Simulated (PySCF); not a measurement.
# C4H7FSi2: runs on many settings, part 2 of 2

PySCF 2.14.0. Atoms count from 0. The steps go on from the part before.

## 4. NMR shieldings: PBE0/6-311+G(2d,p)

The job: settings as JSON, then the geometry in Å.

```
{"job": {"kind": "nmr", "xc": "PBE0", "basis": "6-311+G(2d,p)", "pop": true, "scf": {"aux": "def2-qzvpp-jkfit", "conv": 1e-06}}, "charge": 0, "multiplicity": 1}
F     -0.062965    -2.964680    -0.250831
C     -0.123848    -1.603051    -0.130199
C     -1.315507    -1.036007     0.002894
Si    -1.558419     0.813753     0.176842
C      0.114370     1.677103     0.134633
C      1.296408     1.077166     0.000105
Si     1.576147    -0.772996    -0.178450
H     -2.192908    -1.672400     0.010820
H     -2.391407     1.307987    -0.930906
H     -2.227938     1.105955     1.453911
H      0.090745     2.759197     0.229170
H      2.194151     1.688850    -0.010073
H      2.216442    -1.087820    -1.462802
H      2.384050    -1.293528     0.932720
```

Method: GIAO PBE0/6-311+G(2d,p) NMR shielding, non-relativistic, gas phase.

What it wrote:

```text
final grid: 117896 points
cycle   1  E = -834.9297824282  dE =  7.072e-01  |g| = 5.561e-01  |ddm| = 3.903e+00
cycle   2  E = -834.8869227352  dE =  4.286e-02  |g| = 7.327e-01  |ddm| = 1.655e+00
cycle   3  E = -834.9883880191  dE = -1.015e-01  |g| = 8.619e-02  |ddm| = 1.038e+00
cycle   4  E = -834.9895169790  dE = -1.129e-03  |g| = 4.460e-02  |ddm| = 1.377e-01
cycle   5  E = -834.9900233098  dE = -5.063e-04  |g| = 9.706e-03  |ddm| = 6.702e-02
cycle   6  E = -834.9900371447  dE = -1.383e-05  |g| = 5.268e-03  |ddm| = 1.164e-02
cycle   7  E = -834.9900436830  dE = -6.538e-06  |g| = 4.861e-04  |ddm| = 4.758e-03
cycle   8  E = -834.9900437314  dE = -4.843e-08  |g| = 2.489e-04  |ddm| = 8.084e-04
converged SCF energy = -834.9900437314

GIAO shielding tensors (ppm)
atom      isotropic    diamagn.    paramagn.     s11        s22        s33       span
  0 F      226.283     486.015    -259.732     91.064    251.710    336.076    245.012
  1 C        8.194     253.316    -245.122   -101.445     52.471     73.555    175.000
  2 C       71.862     258.881    -187.019    -36.627     85.747    166.466    203.093
  3 Si     401.683     880.507    -478.825    373.654    393.444    437.950     64.296
  4 C       36.388     256.760    -220.372    -80.123      7.030    182.257    262.379
  5 C       39.913     256.067    -216.154    -73.149     18.694    174.195    247.344
  6 Si     418.819     879.785    -460.966    400.814    413.865    441.779     40.965
  7 H       25.736      30.197      -4.461     24.328     25.005     27.875      3.547
  8 H       26.844      28.633      -1.790     23.999     24.942     31.590      7.591
  9 H       26.847      28.633      -1.786     23.998     24.947     31.595      7.597
 10 H       24.391      30.287      -5.896     22.333     24.266     26.574      4.241
 11 H       24.540      29.849      -5.309     22.964     23.974     26.684      3.720
 12 H       27.015      28.487      -1.473     24.288     25.120     31.635      7.347
 13 H       27.015      28.492      -1.477     24.288     25.122     31.634      7.346
```

It took 40 s on 1 thread of Intel Xeon at 2.60GHz, shared host; peak memory 0.92 GiB.

The references, computed at this level on geometries of the same kind, shield at (ppm): 1H TMS 31.98, 13C TMS 188.9, 29Si TMS 342.2, 19F CFCl3 168.6. Their shielding less the atom's gives the shift. The references are single molecules in the gas phase, so shifts against H2O, NH3, PH3, H3PO4 or CFCl3 are not on the usual liquid scales and can be off by tens of ppm. Atoms listed in one row are averaged.

```
   atoms                                                environment  σ (ppm)  δ (ppm)
      C1                fully substituted alkene carbon bonded to F      8.2    180.7
      C4                                                  alkene CH     36.4    152.5
      C5                                                  alkene CH     39.9    149.0
      C2                                                  alkene CH     71.9    117.0
     H10                                   hydrogen on an alkene CH    24.39     7.59
     H11                                   hydrogen on an alkene CH    24.54     7.44
      H7                                   hydrogen on an alkene CH    25.74     6.24
  H8, H9  hydrogen on a silicon bonded to 2 C, in a 6-membered ring    26.85     5.13
H12, H13  hydrogen on a silicon bonded to 2 C, in a 6-membered ring    27.01     4.96
      F0                                           vinylic fluorine    226.3    -57.7
     Si3           silicon bonded to 2 C, 2 H, in a 6-membered ring    401.7    -59.4
     Si6           silicon bonded to 2 C, 2 H, in a 6-membered ring    418.8    -76.6
```

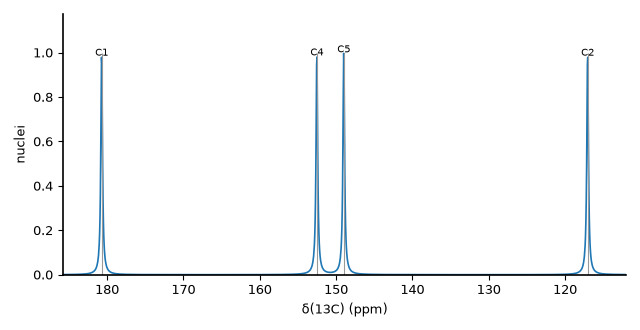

13C lines at the computed shifts, without couplings. Lines are broadened to a width of 0.25 ppm (Lorentzian).

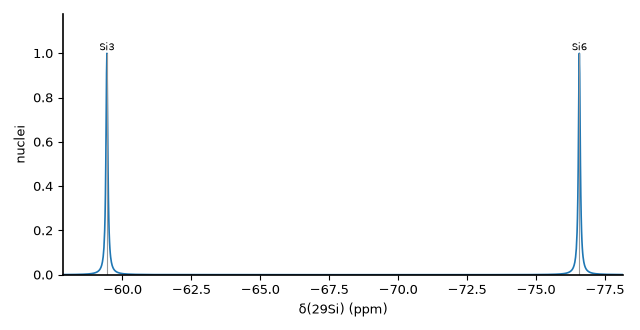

29Si lines at the computed shifts, without couplings. Lines are broadened to a width of 0.08 ppm (Lorentzian).

The run also stored atomic charges by several schemes (e):

```
atoms    IAO  Hirshfeld  ESP fit
   F0  -0.29      -0.11    -0.21
   C1   0.04      -0.01     0.17
   C2  -0.48      -0.17    -0.41
  Si3   0.78       0.34     0.40
   C4  -0.40      -0.13    -0.27
   C5  -0.41      -0.13    -0.28
  Si6   0.76       0.34     0.37
```

Hirshfeld charges:

F0 -0.11; C1 -0.01; C2 -0.17; Si3 0.34; C4 -0.13; C5 -0.13; Si6 0.34; H7 0.06; H8 -0.07; H9 -0.07; H10 0.05; H11 0.05; H12 -0.07; H13 -0.07

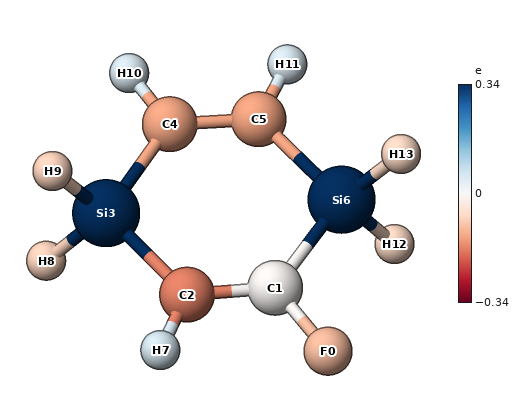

Hirshfeld charges, as colours on the atoms.

Mulliken charges and Mayer bond orders break down with diffuse functions, so they are left out here.

With diffuse functions Mulliken charges and Mayer bond orders lose their meaning; the other schemes are steadier.

Ring of atoms C1, C2, Si3, C4, C5, Si6: NICS(0) -0.6, NICS(1) -0.9, NICS(1)zz 3.3 ppm (means of both faces). The ring holds saturated atoms, so no π current runs round it: these values come from its σ bonds, any local π bonds and neighbouring rings, and say nothing of aromaticity.

## 5. Shielding tensors: B97-2/cc-pVDZ-PP

The job, as its differences from that of step 4:

```diff
@@ -1,2 +1,2 @@
-{"job": {"kind": "nmr", "xc": "PBE0", "basis": "6-311+G(2d,p)", "pop": true, "scf": {"aux": "def2-qzvpp-jkfit", "conv": 1e-06}}, "charge": 0, "multiplicity": 1}
+{"job": {"kind": "nmr", "xc": "B97-2", "basis": "cc-pVDZ-PP", "pop": true, "scf": {"conv": 0.1, "max_cycle": 87}}, "charge": 0, "multiplicity": 1}
 F     -0.062965    -2.964680    -0.250831
```

Level: B97-2/cc-pVDZ-PP.

What it wrote:

```text
KeyError: 'Element f (Z=9) not found in basis cc-pVDZ-PP version 0'
```

It took 0.02 s on 1 thread of Intel Xeon at 2.60GHz, shared host.

Diagnosis: The basis cc-pVDZ-PP has no functions for an element of the molecule, so the input was refused before any integral. The remedy is to choose a basis that covers all elements.

## 6. NMR shieldings: BP86/pcSseg-1

The job, as its differences from that of step 5:

```diff
@@ -1,2 +1,2 @@
-{"job": {"kind": "nmr", "xc": "B97-2", "basis": "cc-pVDZ-PP", "pop": true, "scf": {"conv": 0.1, "max_cycle": 87}}, "charge": 0, "multiplicity": 1}
+{"job": {"kind": "nmr", "xc": "BP86", "basis": "pcSseg-1", "pop": false}, "charge": 0, "multiplicity": 1}
 F     -0.062965    -2.964680    -0.250831
```

With the program's defaults for keys left out, this is: GIAO BP86/pcSseg-1 NMR shielding, non-relativistic, gas phase.

What it wrote:

```text
coarse grid: 13024 points
cycle   1  E = -835.2782841490  dE =  6.131e-01  |g| = 6.528e-01  |ddm| = 3.610e+00
cycle   2  E = -835.0951608206  dE =  1.831e-01  |g| = 1.082e+00  |ddm| = 1.430e+00
cycle   3  E = -835.3650895895  dE = -2.699e-01  |g| = 1.858e-01  |ddm| = 1.060e+00
cycle   4  E = -835.3732445315  dE = -8.155e-03  |g| = 9.079e-02  |ddm| = 2.432e-01
cycle   5  E = -835.3753011610  dE = -2.057e-03  |g| = 2.287e-02  |ddm| = 9.675e-02
cycle   6  E = -835.3753927077  dE = -9.155e-05  |g| = 9.159e-03  |ddm| = 2.334e-02
cycle   7  E = -835.3754133523  dE = -2.064e-05  |g| = 2.705e-03  |ddm| = 1.162e-02
cycle   8  E = -835.3754152372  dE = -1.885e-06  |g| = 8.177e-04  |ddm| = 2.943e-03
final grid: 117896 points
cycle   9  E = -835.4387281635  dE = -2.967e-05  |g| = 4.987e-03  |ddm| = 2.638e-02
cycle  10  E = -835.4387076089  dE =  2.055e-05  |g| = 1.007e-02  |ddm| = 1.308e-02
cycle  11  E = -835.4387334594  dE = -2.585e-05  |g| = 1.871e-03  |ddm| = 9.447e-03
cycle  12  E = -835.4387342030  dE = -7.436e-07  |g| = 6.977e-04  |ddm| = 2.098e-03
cycle  13  E = -835.4387343277  dE = -1.247e-07  |g| = 1.961e-04  |ddm| = 7.311e-04
cycle  14  E = -835.4387343342  dE = -6.586e-09  |g| = 2.701e-05  |ddm| = 1.418e-04
cycle  15  E = -835.4387343343  dE = -5.912e-12  |g| = 2.380e-05  |ddm| = 4.419e-05
converged SCF energy = -835.4387343343

GIAO shielding tensors (ppm)
atom      isotropic    diamagn.    paramagn.     s11        s22        s33       span
  0 F      183.131     474.121    -290.990     36.478    203.868    309.047    272.569
  1 C        0.933     256.180    -255.247   -100.670     42.646     60.824    161.495
  2 C       67.722     261.817    -194.095    -36.519     82.711    156.974    193.493
  3 Si     392.165     882.783    -490.619    358.229    385.215    433.050     74.821
  4 C       30.030     258.695    -228.664    -81.438     -3.118    174.647    256.085
  5 C       32.901     259.097    -226.196    -74.145      8.715    164.132    238.277
  6 Si     412.353     882.560    -470.206    393.423    406.005    437.632     44.208
  7 H       25.604      29.700      -4.096     24.233     24.463     28.115      3.882
  8 H       26.664      29.030      -2.366     23.759     24.675     31.559      7.800
  9 H       26.668      29.034      -2.366     23.760     24.680     31.563      7.804
 10 H       24.299      29.600      -5.301     22.744     23.992     26.160      3.415
 11 H       24.438      29.542      -5.104     23.369     23.602     26.344      2.976
 12 H       26.963      28.878      -1.915     24.173     25.003     31.714      7.541
 13 H       26.963      28.882      -1.919     24.172     25.004     31.713      7.541
```

Run time: 30 s. Hardware: 1 thread of Intel Xeon at 2.60GHz, shared host; peak memory 0.65 GiB.

This run: δ C1 181.4, C4 152.3, C5 149.4, C2 114.6, H10 7.41, H11 7.27 ppm.

## 7. Run by run: spin-spin couplings

Couplings (Hz), each a mean over the pairs like the one named, with basis size and wall time:

```
             run   F0–C1  Si6–H12  C2–H7  Si3–H8  C4–H10  C5–H11  C1–C2  functions  time
wB97X-D/def2-SVP  -454.8   -172.4  195.2  -166.4   192.1   192.5  171.6        141  39 s
     BP86/6-31G*  -315.4   -176.9  148.7  -171.0   145.1   144.6   71.2        120  40 s
```

## 8. Run by run: NMR shifts

Shifts (ppm) of some atoms, chosen among heavy atoms and hydrogens apart, means over like atoms, with basis size and wall time:

```
               run     C1     C2   H10   H12     F0    Si3    Si6  functions  time
PBE0/6-311+G(2d,p)  180.7  117.0  7.59  4.96  -57.7  -59.4  -76.6        247  40 s
     BP86/pcSseg-1  181.4  114.6  7.41  4.74  -45.3  -62.3  -82.5        168  30 s
```

## 9. What came out

The summary covers parts 1 to 2.

| quantity | value |
| --- | --- |
| largest coupling of the table (wB97X-D/def2-SVP) | 1J(F,C) F0–C1, -454.8 Hz |
| 13C shifts against TMS (PBE0/6-311+G(2d,p)) | 180.7, 152.5, 149.0, 117.0 ppm |
| 1H shifts against TMS (PBE0/6-311+G(2d,p), means over atoms taken as alike) | 7.59, 7.44, 6.24, 5.13, 4.96 ppm |
| 19F shifts against CFCl3 (PBE0/6-311+G(2d,p)) | -57.7 ppm |
| 29Si shifts against TMS (PBE0/6-311+G(2d,p)) | -59.4, -76.6 ppm |
| range of J(F0,C1), mean over like pairs | -454.8 to -315.4 Hz |
| range of the shift of F0 | -57.7 to -45.3 ppm |
| property runs in this session | 5, of which 1 failed and 0 gave unsound results |

In words: Single values in the summary come from the first sound run of each kind (wB97X-D/def2-SVP; PBE0/6-311+G(2d,p)), which need not be the best level. In the run at wB97X-D/def2-SVP, the largest coupling of the table is F0–C1, -454.8 Hz, of which the Fermi-contact term gives -447.5 Hz. Couplings across rotatable bonds belong to this one conformer; where others are populated, the observed values are averages. At PBE0/6-311+G(2d,p): The largest span, 262 ppm, is at C4, where the paramagnetic term is -220 ppm. The coupling F0–C1, as a mean over pairs of its kind, runs from -454.8 Hz (wB97X-D/def2-SVP) to -315.4 Hz (BP86/6-31G*). In ppm, F0 moves most: its shift spreads over 12.4 ppm, from -57.7 (PBE0/6-311+G(2d,p)) to -45.3 (BP86/pcSseg-1). Couplings from bases without tight functions are rough.
